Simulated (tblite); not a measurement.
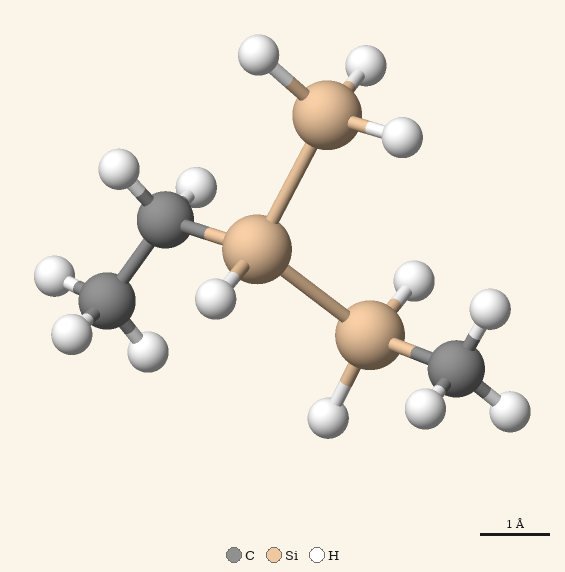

C3H14Si3, before the relaxation. A ball-and-stick model, seen at a tilt.

Level of theory: GFN2-xTB geometry optimisation, gas phase (tblite 0.8.0).

```xyz
20

C    -2.2865   -1.7776    0.2702
C    -1.9801   -0.3014    0.0086
Si   -0.2691    0.2626    0.5547
Si   -0.1058    2.5458    0.2273
Si    1.3451   -0.6745   -0.7772
C     3.0169   -0.1898   -0.1872
H    -1.6204   -2.4330   -0.2873
H    -3.3122   -1.9920   -0.0452
H    -2.2099   -2.0275    1.3359
H    -2.7284    0.2960    0.5499
H    -2.1122   -0.1001   -1.0517
H    -0.0524   -0.0934    1.9832
H    -1.1115    3.2506    1.0833
H     1.2603    3.0020    0.6083
H    -0.3554    2.8837   -1.1882
H     1.2036   -2.1512   -0.7394
H     1.1516   -0.2256   -2.1859
H     3.1829   -0.5108    0.8507
H     3.1701    0.8973   -0.2237
H     3.8084   -0.6505   -0.7892
```

What does the optimiser find from here?

Answer. The largest move after the best rigid fit is that of H17, 0.81 Å. By element the largest moves are H 0.81 Å, Si 0.34 Å, C 0.20 Å. Near-neighbour distances that change, for instance: Si5–C6 1.838 → 1.900 Å, Si3–Si5 2.293 → 2.331 Å, C2–Si3 1.883 → 1.916 Å, Si4–H13 1.497 → 1.466 Å. Bond angles that change, for instance: Si4–Si3–Si5 105.8° → 116.5°, Si3–Si5–H16 109.0° → 115.5°, Si3–Si4–H13 109.7° → 115.5°. Among other motions, groups turn about Si3–Si5 by about 20°. After 152 geometry steps the energy has fallen by 4.96 kcal/mol. The run took 2.1 s on 1 thread of Arm Neoverse N1, on a shared host.

The structure at the end:

```xyz
20

C    -2.2434   -1.7388    0.0771
C    -2.0342   -0.2321    0.0179
Si   -0.2782    0.2981    0.5701
Si   -0.1099    2.6095    0.3865
Si    1.3111   -0.9549   -0.5857
C     3.0090   -0.1386   -0.3400
H    -1.5595   -2.2470   -0.6006
H    -3.2623   -2.0045   -0.2030
H    -2.0606   -2.1100    1.0835
H    -2.7801    0.2547    0.6495
H    -2.2240    0.1121   -1.0010
H    -0.2242   -0.0724    2.0064
H    -1.0629    3.3766    1.1937
H     1.2215    3.0675    0.7936
H    -0.2933    3.0699   -0.9942
H     1.4422   -2.3586   -0.1607
H     1.0597   -1.0199   -2.0354
H     3.2733   -0.0930    0.7129
H     3.0160    0.8783   -0.7225
H     3.7947   -0.6864   -0.8510
```

The end point in the same view:

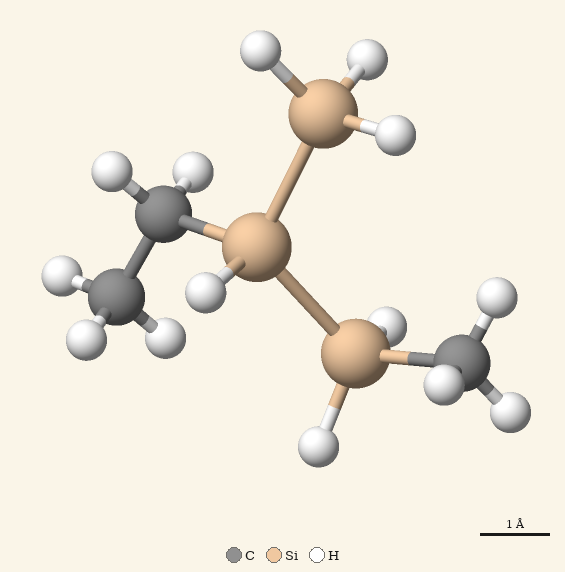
